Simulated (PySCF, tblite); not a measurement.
# C5H9N: tautomers, NMR shifts, electronic excitations

Wanted: tautomers, NMR shifts, electronic excitations for C5H9N (`C=CCC(C)=N`).

Computed with tblite 0.8.0 and PySCF 2.14.0 and routines of our own; the level stands in each step. Atoms count from 0.

## 1. The system as given

15 atoms, charge 0, multiplicity 1; geometry from: start built from the parent or by distance geometry.

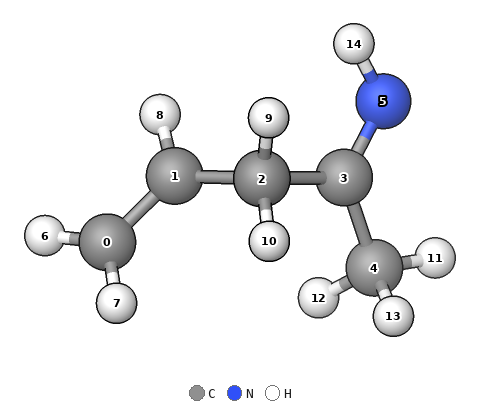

The starting geometry (carbon grey, nitrogen blue, hydrogen white).

## 2. Relaxing the molecule with GFN2-xTB

The job: settings as JSON, then the geometry in Å.

```
{"job": {"kind": "relax", "xc": "GFN2-xTB", "basis": "xTB"}, "charge": 0, "multiplicity": 1}
C      1.870700    -1.394200     0.475300
C      1.175600    -0.266700     0.788200
C      0.614400     0.673200    -0.178500
C     -0.908800     0.752500    -0.001500
C     -1.764800    -0.293400    -0.661100
N     -1.474300     1.618600     0.778700
H      2.258200    -2.035400     1.238100
H      2.027900    -1.666600    -0.548800
H      1.063100    -0.041300     1.863800
H      1.014900     1.674900    -0.024400
H      0.799300     0.377900    -1.221200
H     -2.830000    -0.101200    -0.488400
H     -1.522600    -1.283000    -0.280700
H     -1.566500    -0.254900    -1.757700
H     -0.765900     2.255500     1.204400
```

The run is started by

```sh
$ OMP_NUM_THREADS=1 python redox_run.py task.json out
```

This one command runs all jobs of the session in turn.

What it wrote:

```text
step      E/eV     max force
  0    -493.85633    3.037
  1    -493.95448    2.417
  2    -494.02731    0.413
  3    -494.03478    0.207
  4    -494.04278    0.218
  5    -494.04616    0.293
  6    -494.04953    0.156
  7    -494.05279    0.125
  8    -494.05527    0.125
  9    -494.05655    0.096
 10    -494.05748    0.081
 11    -494.05832    0.076
 12    -494.05921    0.097
 13    -494.05998    0.085
 14    -494.06047    0.054
 15    -494.06075    0.052
 16    -494.06099    0.045
 17    -494.06120    0.037
 18    -494.06136    0.028
 19    -494.06150    0.031
 20    -494.06165    0.034
 21    -494.06184    0.035
 22    -494.06206    0.038
 23    -494.06229    0.044
 24    -494.06249    0.036
 25    -494.06267    0.030
 26    -494.06285    0.039
 27    -494.06303    0.048
 28    -494.06322    0.045
 29    -494.06345    0.040
 30    -494.06373    0.042
 31    -494.06405    0.049
 32    -494.06439    0.056
 33    -494.06477    0.055
 34    -494.06520    0.054
 35    -494.06567    0.051
 36    -494.06616    0.054
 37    -494.06667    0.056
 38    -494.06716    0.055
 39    -494.06762    0.056
 40    -494.06801    0.048
 41    -494.06835    0.053
 42    -494.06869    0.056
 43    -494.06901    0.057
 44    -494.06925    0.045
 45    -494.06936    0.040
 46    -494.06953    0.025
 47    -494.06963    0.018
 48    -494.06970    0.014
 49    -494.06973    0.012
 50    -494.06975    0.012
 51    -494.06977    0.012
 52    -494.06980    0.012
 53    -494.06983    0.012
 54    -494.06985    0.013
 55    -494.06988    0.013
 56    -494.06992    0.018
 57    -494.06998    0.021
 58    -494.07004    0.018
 59    -494.07010    0.019
 60    -494.07013    0.015
 61    -494.07016    0.013
 62    -494.07019    0.012
 63    -494.07021    0.013
 64    -494.07023    0.015
 65    -494.07026    0.016
 66    -494.07030    0.021
 67    -494.07035    0.021
 68    -494.07038    0.015
 69    -494.07040    0.008
```

Relaxation path: (not every step is listed)

| step | energy from step 0 (eV) | largest force (eV/Å) |
| --- | --- | --- |
| 0 | 0.0000 | 3.0374 |
| 1 | -0.0981 | 2.4173 |
| 2 | -0.1710 | 0.4130 |
| 3 | -0.1784 | 0.2071 |
| 4 | -0.1864 | 0.2178 |
| 5 | -0.1898 | 0.2930 |
| 6 | -0.1932 | 0.1560 |
| 7 | -0.1965 | 0.1254 |
| 8 | -0.1989 | 0.1252 |
| 13 | -0.2036 | 0.0850 |
| 18 | -0.2050 | 0.0284 |
| 23 | -0.2060 | 0.0439 |
| 28 | -0.2069 | 0.0453 |
| 33 | -0.2084 | 0.0547 |
| 38 | -0.2108 | 0.0548 |
| 43 | -0.2127 | 0.0574 |
| 48 | -0.2134 | 0.0141 |
| 53 | -0.2135 | 0.0119 |
| 58 | -0.2137 | 0.0185 |
| 63 | -0.2139 | 0.0125 |
| 64 | -0.2139 | 0.0150 |
| 65 | -0.2139 | 0.0157 |
| 66 | -0.2140 | 0.0206 |
| 67 | -0.2140 | 0.0215 |
| 68 | -0.2140 | 0.0147 |
| 69 | -0.2141 | 0.0081 |

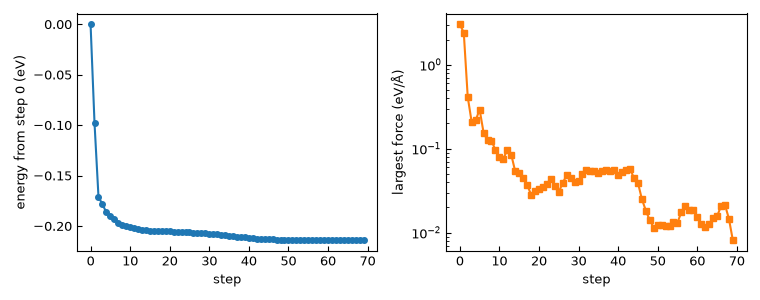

Energy and largest force along the relaxation.

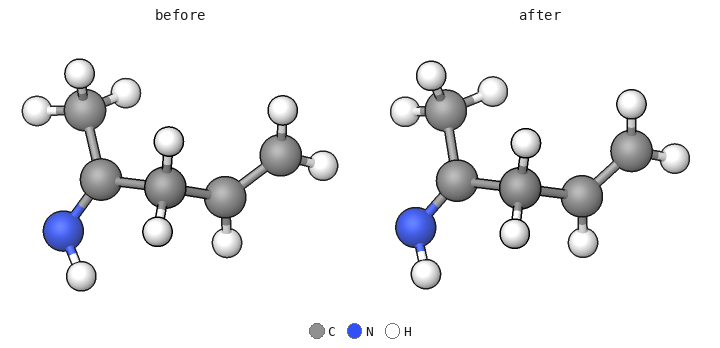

The geometry before (left) and after (right).

Distances of close pairs at the start and the end, largest changes first:

| bond | before (Å) | after (Å) | change (Å) |
| --- | --- | --- | --- |
| C0–C1 | 1.361 | 1.320 | -0.041 |
| C3–N5 | 1.296 | 1.256 | -0.040 |
| C1–C2 | 1.460 | 1.499 | +0.038 |
| C4–H13 | 1.115 | 1.089 | -0.026 |
| N5–H14 | 1.043 | 1.018 | -0.025 |
| C1–H8 | 1.105 | 1.082 | -0.022 |
| C2–C3 | 1.535 | 1.519 | -0.016 |
| C4–H11 | 1.096 | 1.085 | -0.011 |

The final coordinates are the input of the step that follows.

## 3. Vibrational analysis with GFN2-xTB

The job: settings as JSON, then the geometry in Å.

```
{"job": {"kind": "ir", "xc": "GFN2-xTB", "basis": "xTB"}, "charge": 0, "multiplicity": 1}
C      1.742404    -1.426036     0.455816
C      1.188870    -0.279221     0.802498
C      0.617548     0.712572    -0.164707
C     -0.887814     0.781787     0.026957
C     -1.662346    -0.313676    -0.631747
N     -1.505637     1.649366     0.692255
H      2.132271    -2.113695     1.186589
H      1.839689    -1.720907    -0.576520
H      1.100317    -0.005985     1.846026
H      1.053872     1.697621     0.026392
H      0.846021     0.411089    -1.188160
H     -2.696634    -0.285601    -0.303853
H     -1.220293    -1.278197    -0.390445
H     -1.628778    -0.185327    -1.712842
H     -0.928318     2.372189     1.118126
```

What it wrote:

```text
mode    cm-1     km/mol
  1      43.1      1.51
  2      67.9      0.35
  3     140.5      0.39
  4     207.1      0.45
  5     355.8      1.04
  6     398.6      4.49
  7     482.9      7.49
  8     519.5      3.60
  9     635.2      5.16
 10     830.5     35.93
 11     875.0     31.93
 12     896.7     12.43
 13     910.0      4.57
 14     962.2     12.15
 15    1008.4     19.82
 16    1023.0     13.87
 17    1038.5      0.56
 18    1091.1     15.36
 19    1103.1     19.51
 20    1176.8     29.91
 21    1250.5     17.44
 22    1295.1     26.76
 23    1308.9    150.66
 24    1384.1     28.90
 25    1412.6      3.79
 26    1455.4      7.77
 27    1464.5      4.55
 28    1468.9      6.75
 29    1710.1     68.89
 30    1750.7    186.60
 31    2953.0     38.96
 32    2987.4     20.59
 33    3012.2     18.73
 34    3029.5     14.21
 35    3058.9     35.40
 36    3069.9     14.69
 37    3098.1     23.39
 38    3126.8     50.90
 39    3328.7     26.93
ZPE 334.543  H(298)-E 356.620  G(298)-E 252.968 kJ/mol  S 347.65 J/(mol K)
```

The strongest bands and the atoms that carry them (share of the mass-weighted mode):

| cm⁻¹ | km/mol | atoms |
| --- | --- | --- |
| 830 | 35.9 | H14 37 %, C2 14 %, N5 11 % |
| 875 | 31.9 | H14 23 %, C2 17 %, C4 11 % |
| 1309 | 150.7 | C3 36 %, H14 29 % |
| 1710 | 68.9 | C1 47 %, C0 39 % |
| 1751 | 186.6 | C3 57 %, N5 32 % |
| 2953 | 39.0 | H9 93 % |
| 3059 | 35.4 | H8 90 % |
| 3127 | 50.9 | H6 68 %, H7 20 % |

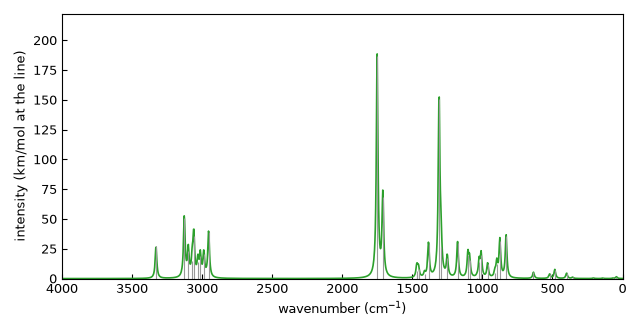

The infrared spectrum from these modes, unscaled. Lines are broadened to a width of 14 cm⁻¹ (Lorentzian).

## 4. Optimising the geometry at PBE0-D3(BJ)/def2-SVP

Settings changed since step 3:

```diff
@@ -1,2 +1,2 @@
-{"job": {"kind": "ir", "xc": "GFN2-xTB", "basis": "xTB"}, "charge": 0, "multiplicity": 1}
+{"job": {"xc": "PBE0", "basis": "def2-SVP", "d3": "d3bj", "grid": 1, "kind": "geom"}, "charge": 0, "multiplicity": 1}
 C      1.742404    -1.426036     0.455816
```

What it wrote:

```text
step   0  E = -250.18421824  max force = 0.019882
step   1  E = -250.18679707  max force = 0.002840
step   2  E = -250.18687823  max force = 0.000431
step   3  E = -250.18695573  max force = 0.001399
step   4  E = -250.18705109  max force = 0.001545
step   5  E = -250.18709734  max force = 0.000607
step   6  E = -250.18711122  max force = 0.000153
optimisation converged
```

It took 1.9 min on 1 thread of Intel Xeon at 2.50GHz, shared host; peak memory 0.51 GiB.

The steps of the relaxation:

| step | energy from step 0 (eV) | largest force component (eV/Å) |
| --- | --- | --- |
| 0 | 0.0000 | 1.0224 |
| 1 | -0.0702 | 0.1460 |
| 2 | -0.0724 | 0.0222 |
| 3 | -0.0745 | 0.0719 |
| 4 | -0.0771 | 0.0794 |
| 5 | -0.0783 | 0.0312 |
| 6 | -0.0787 | 0.0079 |

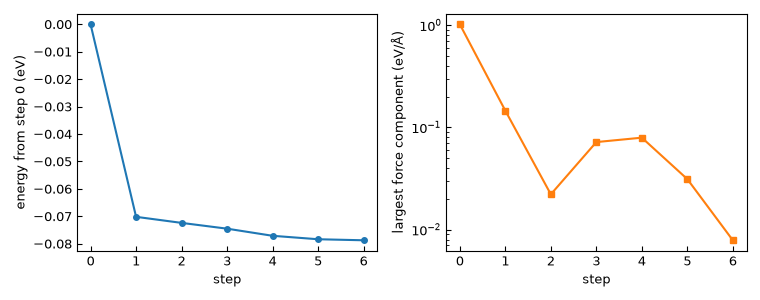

Energy and largest force along the relaxation.

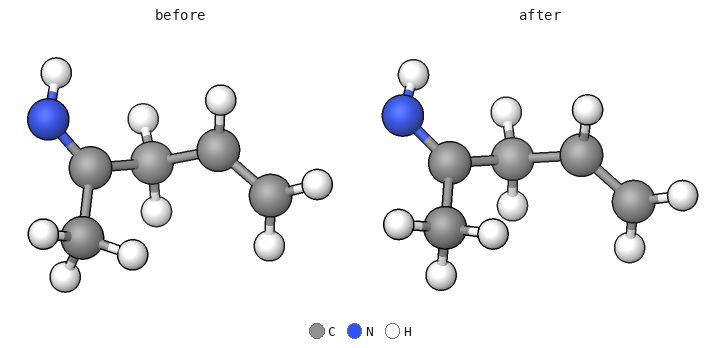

The geometry before (left) and after (right).

Close pairs (by a distance rule), those that changed most:

| bond | before (Å) | after (Å) | change (Å) |
| --- | --- | --- | --- |
| C0–H7 | 1.078 | 1.095 | +0.017 |
| C0–H6 | 1.077 | 1.093 | +0.017 |
| C3–N5 | 1.256 | 1.271 | +0.016 |
| C1–H8 | 1.082 | 1.098 | +0.015 |
| C0–C1 | 1.320 | 1.333 | +0.013 |
| C4–H12 | 1.088 | 1.101 | +0.013 |
| C4–H13 | 1.089 | 1.103 | +0.013 |
| C2–H10 | 1.091 | 1.104 | +0.012 |

The next job starts from the end point, and lists it.

| at the end point | value |
| --- | --- |
| point group (found at 0.08 Å tolerance) | C1 |
| rotational constants (GHz, main isotopes) | 6.980, 2.184, 1.841 |
| dipole moment (D) | 2.16 |

## 5. Single point (C5H9N): M06-2X/def2-TZVP

Geometry: PBE0-D3(BJ)/def2-SVP.

The job: settings as JSON, then the geometry in Å.

```
{"job": {"kind": "sp", "xc": "M06-2X", "basis": "def2-TZVP", "grid": 3}, "charge": 0, "multiplicity": 1}
C      1.851877    -1.427825     0.226877
C      1.184437    -0.378697     0.707823
C      0.580471     0.716994    -0.118963
C     -0.923026     0.830312     0.071583
C     -1.733156    -0.342609    -0.394397
N     -1.511484     1.829518     0.592673
H      2.264793    -2.193171     0.889072
H      2.016108    -1.556994    -0.848081
H      1.040831    -0.287116     1.792081
H      1.038006     1.684118     0.152691
H      0.799278     0.535499    -1.185245
H     -2.795731    -0.163343    -0.190438
H     -1.406865    -1.265971     0.109706
H     -1.590088    -0.505492    -1.475385
H     -0.825176     2.544470     0.857717
```

What it wrote:

```text
coarse grid: 53272 points
cycle   1  E = -250.5838757953  dE =  7.859e-01  |g| = 4.423e-01  |ddm| = 2.777e+00
cycle   2  E = -250.5770396715  dE =  6.836e-03  |g| = 5.286e-01  |ddm| = 1.180e+00
cycle   3  E = -250.6336457310  dE = -5.661e-02  |g| = 8.510e-02  |ddm| = 6.559e-01
cycle   4  E = -250.6351323332  dE = -1.487e-03  |g| = 3.901e-02  |ddm| = 8.749e-02
cycle   5  E = -250.6355039062  dE = -3.716e-04  |g| = 5.315e-03  |ddm| = 3.757e-02
cycle   6  E = -250.6355099511  dE = -6.045e-06  |g| = 3.229e-03  |ddm| = 9.980e-03
cycle   7  E = -250.6355124349  dE = -2.484e-06  |g| = 9.987e-04  |ddm| = 3.200e-03
final grid: 172768 points
cycle   8  E = -250.6366144482  dE = -7.976e-06  |g| = 1.820e-03  |ddm| = 1.634e-02
cycle   9  E = -250.6366140778  dE =  3.704e-07  |g| = 2.394e-03  |ddm| = 4.415e-03
cycle  10  E = -250.6366152604  dE = -1.183e-06  |g| = 1.782e-04  |ddm| = 2.058e-03
cycle  11  E = -250.6366152650  dE = -4.581e-09  |g| = 1.546e-04  |ddm| = 2.940e-04
cycle  12  E = -250.6366152703  dE = -5.297e-09  |g| = 3.849e-05  |ddm| = 1.304e-04
converged SCF energy = -250.6366152703
```

It took 77 s on 1 thread of Intel Xeon at 2.50GHz, shared host; peak memory 0.74 GiB.

## 6. Single point (C₅H₉N): M06-2X/def2-TZVP in ethanol

Geometry: PBE0-D3(BJ)/def2-SVP.

Settings changed since step 5:

```diff
@@ -1,2 +1,2 @@
-{"job": {"kind": "sp", "xc": "M06-2X", "basis": "def2-TZVP", "grid": 3}, "charge": 0, "multiplicity": 1}
+{"job": {"kind": "sp", "xc": "M06-2X", "basis": "def2-TZVP", "grid": 3, "solvent": "ethanol"}, "charge": 0, "multiplicity": 1}
 C      1.851877    -1.427825     0.226877
```

What it wrote:

```text
final grid: 172768 points
cycle   1  E = -250.6461019206  dE = -1.149e-03  |g| = 3.349e-02  |ddm| = 3.862e-01
cycle   2  E = -250.6460228197  dE =  7.910e-05  |g| = 4.230e-02  |ddm| = 8.155e-02
cycle   3  E = -250.6463880946  dE = -3.653e-04  |g| = 4.458e-03  |ddm| = 3.413e-02
cycle   4  E = -250.6463944113  dE = -6.317e-06  |g| = 1.828e-03  |ddm| = 1.303e-02
cycle   5  E = -250.6463957455  dE = -1.334e-06  |g| = 5.803e-04  |ddm| = 7.313e-03
cycle   6  E = -250.6463958370  dE = -9.147e-08  |g| = 1.871e-04  |ddm| = 1.117e-03
cycle   7  E = -250.6463958451  dE = -8.083e-09  |g| = 5.404e-05  |ddm| = 2.551e-04
converged SCF energy = -250.6463958451
```

Wall time 71 s (1 thread of Intel Xeon at 2.50GHz, shared host); peak memory 0.82 GiB.

## 7. Geometry optimisation with GFN2-xTB

This step treats C₅H₉N, `C=C/C=C(/C)N`.

The job: settings as JSON, then the geometry in Å.

```
{"job": {"kind": "relax", "xc": "GFN2-xTB", "basis": "xTB"}, "charge": 0, "multiplicity": 1}
C      2.648100    -0.360400     1.141500
C      1.493200     0.283300     0.771600
C      0.346000    -0.431100     0.323500
C     -0.814900     0.162600    -0.132900
C     -1.972700    -0.733200    -0.521000
N     -1.042700     1.508000    -0.225400
H      2.737200    -1.426900     1.075700
H      3.496800     0.218600     1.514900
H      1.467700     1.348900     0.888000
H      0.380200    -1.513400     0.349200
H     -2.862300    -0.503300     0.062500
H     -1.761800    -1.802700    -0.410700
H     -2.223200    -0.554800    -1.569900
H     -1.714900     1.753200    -0.930800
H     -0.185600     2.067200    -0.322600
```

What it wrote:

```text
step      E/eV     max force
  0    -494.01163    2.567
  1    -494.08880    1.566
  2    -494.13079    0.434
  3    -494.13701    0.235
  4    -494.14425    0.148
  5    -494.14635    0.134
  6    -494.14953    0.135
  7    -494.15147    0.112
  8    -494.15270    0.087
  9    -494.15341    0.066
 10    -494.15414    0.069
 11    -494.15489    0.086
 12    -494.15554    0.061
 13    -494.15593    0.045
 14    -494.15617    0.040
 15    -494.15636    0.036
 16    -494.15654    0.042
 17    -494.15675    0.042
 18    -494.15703    0.052
 19    -494.15746    0.059
 20    -494.15809    0.066
 21    -494.15888    0.069
 22    -494.15965    0.068
 23    -494.16024    0.071
 24    -494.16068    0.061
 25    -494.16102    0.042
 26    -494.16122    0.029
 27    -494.16134    0.023
 28    -494.16144    0.024
 29    -494.16157    0.032
 30    -494.16171    0.036
 31    -494.16183    0.029
 32    -494.16192    0.020
 33    -494.16200    0.025
 34    -494.16210    0.026
 35    -494.16221    0.028
 36    -494.16231    0.029
 37    -494.16240    0.028
 38    -494.16249    0.029
 39    -494.16258    0.027
 40    -494.16267    0.023
 41    -494.16275    0.021
 42    -494.16282    0.028
 43    -494.16290    0.027
 44    -494.16298    0.022
 45    -494.16305    0.018
 46    -494.16310    0.015
 47    -494.16314    0.016
 48    -494.16316    0.013
 49    -494.16318    0.010
 50    -494.16320    0.009
```

Step by step: (not every step is listed)

| step | energy from step 0 (eV) | largest force (eV/Å) |
| --- | --- | --- |
| 0 | 0.0000 | 2.5674 |
| 1 | -0.0772 | 1.5657 |
| 2 | -0.1192 | 0.4340 |
| 3 | -0.1254 | 0.2350 |
| 4 | -0.1326 | 0.1477 |
| 5 | -0.1347 | 0.1336 |
| 6 | -0.1379 | 0.1353 |
| 7 | -0.1398 | 0.1123 |
| 8 | -0.1411 | 0.0871 |
| 11 | -0.1433 | 0.0863 |
| 14 | -0.1445 | 0.0398 |
| 17 | -0.1451 | 0.0425 |
| 20 | -0.1465 | 0.0656 |
| 23 | -0.1486 | 0.0712 |
| 26 | -0.1496 | 0.0286 |
| 29 | -0.1499 | 0.0320 |
| 32 | -0.1503 | 0.0199 |
| 35 | -0.1506 | 0.0282 |
| 38 | -0.1509 | 0.0286 |
| 41 | -0.1511 | 0.0207 |
| 44 | -0.1513 | 0.0221 |
| 45 | -0.1514 | 0.0179 |
| 46 | -0.1515 | 0.0153 |
| 47 | -0.1515 | 0.0158 |
| 48 | -0.1515 | 0.0134 |
| 49 | -0.1515 | 0.0104 |
| 50 | -0.1516 | 0.0095 |

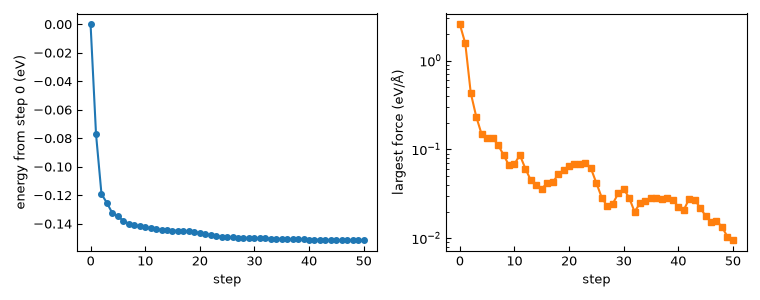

Energy and force, step by step.

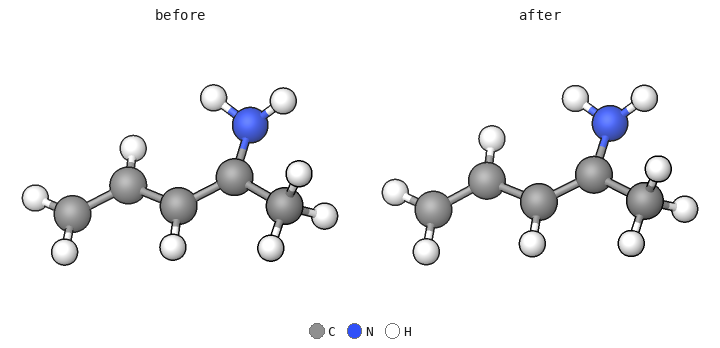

Before and after, at one scale.

Close pairs (by a distance rule), those that changed most:

| bond | before (Å) | after (Å) | change (Å) |
| --- | --- | --- | --- |
| C0–C1 | 1.373 | 1.332 | -0.041 |
| C2–C3 | 1.381 | 1.347 | -0.034 |
| N5–H14 | 1.028 | 1.007 | -0.021 |
| C0–H7 | 1.093 | 1.076 | -0.017 |
| C1–C2 | 1.424 | 1.438 | +0.015 |
| C3–C4 | 1.514 | 1.500 | -0.014 |
| C3–N5 | 1.368 | 1.382 | +0.014 |
| C1–H8 | 1.072 | 1.084 | +0.011 |

The final coordinates are the input of the step that follows.

## 8. Harmonic vibrations with GFN2-xTB

The job: settings as JSON, then the geometry in Å.

```
{"job": {"kind": "ir", "xc": "GFN2-xTB", "basis": "xTB"}, "charge": 0, "multiplicity": 1}
C      2.631526    -0.336108     1.159296
C      1.525788     0.263979     0.721400
C      0.342141    -0.440746     0.307566
C     -0.801688     0.110334    -0.143266
C     -1.973660    -0.727781    -0.560741
N     -1.040138     1.470356    -0.194698
H      2.696279    -1.408669     1.238100
H      3.503799     0.220528     1.455061
H      1.507927     1.346163     0.670117
H      0.394769    -1.517734     0.368120
H     -2.854960    -0.455432     0.018998
H     -1.767801    -1.782700    -0.410205
H     -2.202684    -0.566251    -1.615072
H     -1.739081     1.772519    -0.853715
H     -0.231046     2.067521    -0.147235
```

What it wrote:

```text
mode    cm-1     km/mol
  1     101.0      0.91
  2     122.5      0.12
  3     187.6      2.10
  4     199.4      0.13
  5     345.5     37.19
  6     367.0      4.69
  7     425.4      0.38
  8     483.4     46.26
  9     538.8      0.09
 10     577.6    332.25
 11     654.1      4.84
 12     816.2     10.71
 13     856.5      7.16
 14     885.4     14.09
 15     975.7      1.83
 16    1000.4      4.14
 17    1002.1     10.47
 18    1029.0     18.29
 19    1088.4     25.60
 20    1188.1      3.14
 21    1238.2     19.93
 22    1298.9     11.10
 23    1366.0     65.00
 24    1402.6      9.37
 25    1424.1      3.72
 26    1478.5      7.98
 27    1480.6     24.29
 28    1502.6     47.98
 29    1657.2     38.09
 30    1679.7    319.08
 31    2987.8     40.69
 32    3012.2     34.85
 33    3033.7     48.44
 34    3064.6     11.63
 35    3083.5     46.18
 36    3101.0     28.84
 37    3127.5     72.07
 38    3460.5      1.70
 39    3513.2      0.21
ZPE 333.499  H(298)-E 355.898  G(298)-E 252.388 kJ/mol  S 347.17 J/(mol K)
```

The strongest bands and the atoms that carry them (share of the mass-weighted mode):

| cm⁻¹ | km/mol | atoms |
| --- | --- | --- |
| 483 | 46.3 | C3 51 %, H13 15 % |
| 578 | 332.2 | H14 40 %, N5 23 %, H13 22 % |
| 1366 | 65.0 | C3 30 %, H9 18 %, H6 11 % |
| 1503 | 48.0 | H13 36 %, H14 31 %, N5 12 % |
| 1680 | 319.1 | C3 53 %, C2 38 % |
| 3034 | 48.4 | H8 91 % |
| 3084 | 46.2 | H9 88 % |
| 3128 | 72.1 | H7 63 %, H6 26 % |

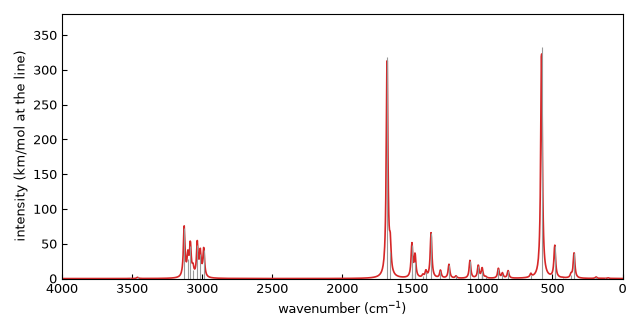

The infrared spectrum from these modes, unscaled. Lines are broadened to a width of 14 cm⁻¹ (Lorentzian).

(Continued in part 2 of 4.)
